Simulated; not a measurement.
# Geometry relaxation of C2H6Al (part 1 of 2)

C2H6Al, multiplicity 2, computed with r2SCAN/def2-SVP, UKS.

Figures and captions count atoms from 1; the log counts them from 0 in places.

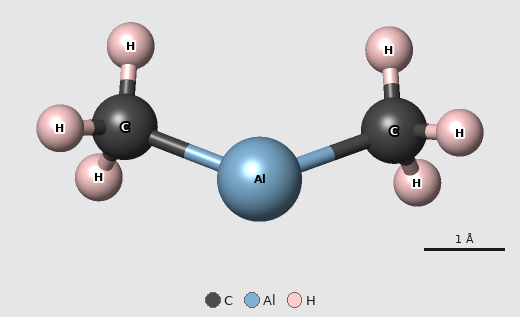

Figure 1. The input geometry (ball-and-stick view, seen at a tilt). Sticks mark near contacts. Bond lengths as drawn: Al–C 1.96 Å and C–H 1.09 to 1.10 Å.

Input
```yaml
basis:
  gaussian: {orbitals: def2-SVP}
crystal:
  periodic: [false, false, false]
  atoms:
    - {symbol: C, position_ang: [-0.494100, 1.704120, -0.827550]}
    - {symbol: Al, position_ang: [0.040170, -0.003580, -0.030910]}
    - {symbol: C, position_ang: [1.221370, -0.027200, 1.531300]}
    - {symbol: H, position_ang: [0.263360, 2.483150, -0.703080]}
    - {symbol: H, position_ang: [-1.405360, 2.074820, -0.341540]}
    - {symbol: H, position_ang: [-0.723910, 1.618210, -1.893400]}
    - {symbol: H, position_ang: [1.916950, 0.816720, 1.546080]}
    - {symbol: H, position_ang: [1.802660, -0.950480, 1.607140]}
    - {symbol: H, position_ang: [0.626840, 0.043510, 2.450840]}
magnetization: {spin_polarized: true, initial_magnetization: 1}
hamiltonian: {xc: r2scan}
relax: {}
```

Run as:
```bash
dft run input.yaml --threads 1 --pin off --max-ram 3480MiB --events-out events.jsonl --progress --plain --runs-dir runs
```

What the program printed
```
The last accepted step is kept in runs//last_step.txt (removed where the run ends without a failure and the disk answers)
Functional definition: r2SCAN
  name "r2SCAN"
  parameter k0 = 0.174
  parameter k1 = 0.065
  parameter a1 = 4.9479
  exchange = r2scan_x(k0 = k0, k1 = k1, a1 = a1)
  correlation = r2scan_c
857 factors; their error is unknown
mean field evaluation 1: about -8749.3191 eV, gradient 5.0e1 eV
mean field evaluation 2: about -8734.8210 eV, gradient 6.6e1 eV
mean field evaluation 4: about -8762.0114 eV, gradient 1.5e0 eV
mean field evaluation 8: about -8762.0296 eV, gradient 5.2e-2 eV
mean field evaluation 16: about -8761.9930 eV, gradient 6.6e-5 eV
mean field -8761.99302519 eV, -321.9973045835 hartree, gradient 6.5e-5 eV, S^2 0.751707; 0 other end points of the search recorded, 0 dependent functions left out
the calculation of the forces begins
reference -8761.99303912 eV, -321.9973050953 hartree; 16, 15 occupied and 60, 61 virtual orbitals, 857 factors
relax step   1: F+E_penalty+E_count = -8761.99302519 eV  Δ(F+E_penalty+E_count) = +0.000e0 eV  max|allowed force component| = 2.972e-1 eV/Å  Δτ_max = 0.0000 Å  (32 SCF iters, accepted)
these checks for a lower state are left out or cut short: starts, cluster_reference, orbital_swaps, neighbouring_geometries, increment
857 factors; their error is unknown
mean field -8762.00659269 eV, -321.9978031799 hartree, gradient 2.0e-5 eV, S^2 0.751763; 0 other end points of the search recorded, 0 dependent functions left out
the calculation of the forces begins
reference -8762.00660661 eV, -321.9978036914 hartree; 16, 15 occupied and 60, 61 virtual orbitals, 857 factors
relax step   2: F+E_penalty+E_count = -8762.00659269 eV  Δ(F+E_penalty+E_count) = -1.357e-2 eV  max|allowed force component| = 1.051e-1 eV/Å  Δτ_max = 0.0280 Å  (32 SCF iters, accepted)
these checks for a lower state are left out or cut short: starts, cluster_reference, orbital_swaps, neighbouring_geometries, increment
857 factors; their error is unknown
mean field -8762.00876404 eV, -321.9978829755 hartree, gradient 2.6e-5 eV, S^2 0.751809; 0 other end points of the search recorded, 0 dependent functions left out
the calculation of the forces begins
reference -8762.00877796 eV, -321.9978834871 hartree; 16, 15 occupied and 60, 61 virtual orbitals, 857 factors
relax step   3: F+E_penalty+E_count = -8762.00876404 eV  Δ(F+E_penalty+E_count) = -2.171e-3 eV  max|allowed force component| = 2.859e-2 eV/Å  Δτ_max = 0.0278 Å  (33 SCF iters, accepted)
these checks for a lower state are left out or cut short: starts, cluster_reference, orbital_swaps, neighbouring_geometries, increment
857 factors; their error is unknown
mean field evaluation 32: about -8762.0388 eV, gradient 8.7e-1 eV
mean field -8762.00970958 eV, -321.9979177237 hartree, gradient 2.1e-5 eV, S^2 0.751824; 0 other end points of the search recorded, 0 dependent functions left out
the calculation of the forces begins
reference -8762.00972353 eV, -321.9979182361 hartree; 16, 15 occupied and 60, 61 virtual orbitals, 857 factors
relax step   4: F+E_penalty+E_count = -8762.00970958 eV  Δ(F+E_penalty+E_count) = -9.455e-4 eV  max|allowed force component| = 3.428e-2 eV/Å  Δτ_max = 0.0329 Å  (34 SCF iters, accepted)
these checks for a lower state are left out or cut short: starts, cluster_reference, orbital_swaps, neighbouring_geometries, increment
857 factors; their error is unknown
mean field -8762.00690319 eV, -321.9978145908 hartree, gradient 1.3e-5 eV, S^2 0.751932; 0 other end points of the search recorded, 0 dependent functions left out
the calculation of the forces begins
reference -8762.00691727 eV, -321.9978151079 hartree; 16, 15 occupied and 60, 61 virtual orbitals, 857 factors
relax step   5: F+E_penalty+E_count = -8762.00690319 eV  Δ(F+E_penalty+E_count) = +2.806e-3 eV  max|allowed force component| = 2.472e-1 eV/Å  Δτ_max = 0.1856 Å  (37 SCF iters, rejected (line search))
these checks for a lower state are left out or cut short: starts, cluster_reference, orbital_swaps, neighbouring_geometries, increment
857 factors; their error is unknown
mean field -8762.01216426 eV, -321.9980079312 hartree, gradient 3.6e-5 eV, S^2 0.751841; 0 other end points of the search recorded, 0 dependent functions left out
the calculation of the forces begins
reference -8762.01217828 eV, -321.9980084467 hartree; 16, 15 occupied and 60, 61 virtual orbitals, 857 factors
relax step   6: F+E_penalty+E_count = -8762.01216426 eV  Δ(F+E_penalty+E_count) = -2.455e-3 eV  max|allowed force component| = 4.482e-2 eV/Å  Δτ_max = 0.0928 Å  (34 SCF iters, accepted)
these checks for a lower state are left out or cut short: starts, cluster_reference, orbital_swaps, neighbouring_geometries, increment
857 factors; their error is unknown
mean field -8762.01405279 eV, -321.9980773335 hartree, gradient 2.0e-5 eV, S^2 0.751877; 0 other end points of the search recorded, 0 dependent functions left out
the calculation of the forces begins
reference -8762.01406687 eV, -321.9980778512 hartree; 16, 15 occupied and 60, 61 virtual orbitals, 857 factors
relax step   7: F+E_penalty+E_count = -8762.01405279 eV  Δ(F+E_penalty+E_count) = -1.889e-3 eV  max|allowed force component| = 5.281e-2 eV/Å  Δτ_max = 0.0976 Å  (34 SCF iters, accepted)
these checks for a lower state are left out or cut short: starts, cluster_reference, orbital_swaps, neighbouring_geometries, increment
857 factors; their error is unknown
mean field evaluation 64: about -8762.0145 eV, gradient 1.2e-1 eV
mean field -8762.01454606 eV, -321.9980954608 hartree, gradient 1.4e-5 eV, S^2 0.751890; 0 other end points of the search recorded, 0 dependent functions left out
the calculation of the forces begins
reference -8762.01456014 eV, -321.9980959783 hartree; 16, 15 occupied and 60, 61 virtual orbitals, 857 factors
relax step   8: F+E_penalty+E_count = -8762.01454606 eV  Δ(F+E_penalty+E_count) = -4.933e-4 eV  max|allowed force component| = 7.710e-2 eV/Å  Δτ_max = 0.0524 Å  (33 SCF iters, accepted)
these checks for a lower state are left out or cut short: starts, cluster_reference, orbital_swaps, neighbouring_geometries, increment
857 factors; their error is unknown
mean field -8762.01524321 eV, -321.9981210808 hartree, gradient 9.9e-6 eV, S^2 0.751888; 0 other end points of the search recorded, 0 dependent functions left out
the calculation of the forces begins
reference -8762.01525729 eV, -321.9981215980 hartree; 16, 15 occupied and 60, 61 virtual orbitals, 857 factors
relax step   9: F+E_penalty+E_count = -8762.01524321 eV  Δ(F+E_penalty+E_count) = -6.972e-4 eV  max|allowed force component| = 4.832e-2 eV/Å  Δτ_max = 0.0348 Å  (34 SCF iters, accepted)
these checks for a lower state are left out or cut short: starts, cluster_reference, orbital_swaps, neighbouring_geometries, increment
857 factors; their error is unknown
mean field -8762.01574365 eV, -321.9981394717 hartree, gradient 2.7e-5 eV, S^2 0.751880; 0 other end points of the search recorded, 0 dependent functions left out
the calculation of the forces begins
reference -8762.01575771 eV, -321.9981399881 hartree; 16, 15 occupied and 60, 61 virtual orbitals, 857 factors
relax step  10: F+E_penalty+E_count = -8762.01574365 eV  Δ(F+E_penalty+E_count) = -5.004e-4 eV  max|allowed force component| = 2.782e-2 eV/Å  Δτ_max = 0.0267 Å  (32 SCF iters, accepted)
these checks for a lower state are left out or cut short: starts, cluster_reference, orbital_swaps, neighbouring_geometries, increment
857 factors; their error is unknown
mean field -8762.01595705 eV, -321.9981473137 hartree, gradient 1.2e-5 eV, S^2 0.751873; 0 other end points of the search recorded, 0 dependent functions left out
the calculation of the forces begins
reference -8762.01597107 eV, -321.9981478291 hartree; 16, 15 occupied and 60, 61 virtual orbitals, 857 factors
relax step  11: F+E_penalty+E_count = -8762.01595705 eV  Δ(F+E_penalty+E_count) = -2.134e-4 eV  max|allowed force component| = 8.090e-3 eV/Å  Δτ_max = 0.0301 Å  (35 SCF iters, accepted)
these checks for a lower state are left out or cut short: starts, cluster_reference, orbital_swaps, neighbouring_geometries, increment
857 factors; their error is unknown
mean field evaluation 96: about -8762.0160 eV, gradient 2.1e-5 eV
mean field -8762.01599500 eV, -321.9981487085 hartree, gradient 2.1e-5 eV, S^2 0.751871; 0 other end points of the search recorded, 0 dependent functions left out
the calculation of the forces begins
reference -8762.01600900 eV, -321.9981492231 hartree; 16, 15 occupied and 60, 61 virtual orbitals, 857 factors
relax step  12: F+E_penalty+E_count = -8762.01599500 eV  Δ(F+E_penalty+E_count) = -3.795e-5 eV  max|allowed force component| = 2.897e-3 eV/Å  Δτ_max = 0.0178 Å  (35 SCF iters, accepted)
```

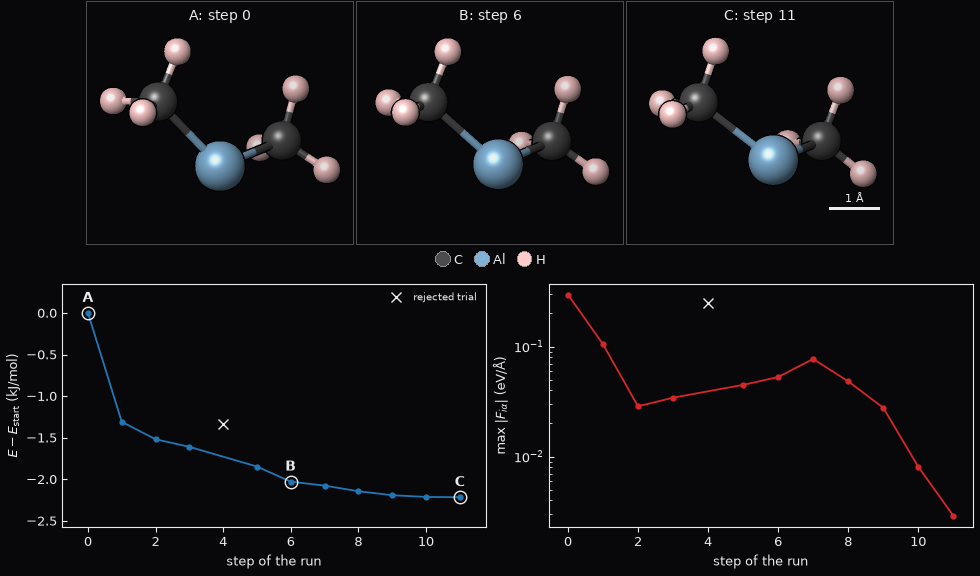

Figure 2. Frames of the relaxation (ball-and-stick view, seen at a tilt) above the curves, on which the letters mark them (the first geometry is step 0 here and step 1 in the log).

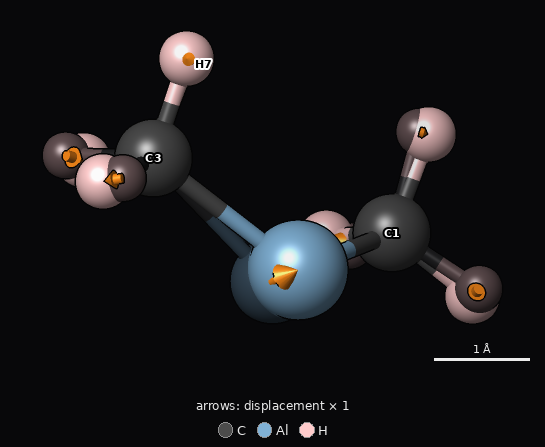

Figure 3. Start (faint) and end (solid) with the displacements as orange arrows, at true length (ball-and-stick view, seen at a tilt). The two geometries are laid on each other by the best rigid fit. After 11 geometry steps the energy has fallen by 2.22 kJ/mol. The largest force component goes from 0.3 to 0.0029 eV/Å. The line search rejected the trial step at point 4 (counted from 0) and went back. The largest move after the best rigid fit is that of Al2, 0.41 Å. Largest moves by element: Al 0.41 Å, H 0.29 Å, C 0.02 Å. Distances before and after: Al2–C3 1.959 → 1.975 Å, C1–H4 1.094 → 1.106 Å, C1–H5 1.097 → 1.106 Å, C1–H6 1.094 → 1.101 Å. Among the angles that change: Al2–C1–H4 112.7° → 109.8°, C1–Al2–C3 120.0° → 117.0°, Al2–C1–H6 112.7° → 115.2°. (Atoms are counted from 1 in the order of the input.)

```
857 factors; their error is unknown
mean field -8762.01599500 eV, -321.9981487085 hartree, gradient 2.1e-5 eV, S^2 0.751871; 1 other end points of the search recorded, 0 dependent functions left out
the calculation of the forces begins
reference -8762.01600900 eV, -321.9981492231 hartree; 16, 15 occupied and 60, 61 virtual orbitals, 857 factors
Total energy: -8762.01600900 eV, -321.9981492231 hartree
Atom 0 at    -0.489675     1.685203    -0.827596 Å, force    -0.002897     0.000138     0.000954 eV/Å
Atom 1 at     0.363610    -0.004948    -0.267100 Å, force     0.001494     0.001238    -0.000180 eV/Å
Atom 2 at     1.212521    -0.033642     1.515427 Å, force    -0.001700    -0.000788     0.001844 eV/Å
Atom 3 at     0.253357     2.504281    -0.806510 Å, force     0.000900    -0.000561    -0.000242 eV/Å
Atom 4 at    -1.278716     1.960741    -0.102867 Å, force     0.000592     0.000143    -0.001271 eV/Å
Atom 5 at    -0.945456     1.670903    -1.829437 Å, force     0.000116     0.000223    -0.000063 eV/Å
```

Cost: the run behind this (9 atoms in its input) needed 84 s of wall time on one thread of Arm Neoverse V1. The host was shared, and the program was a development build.
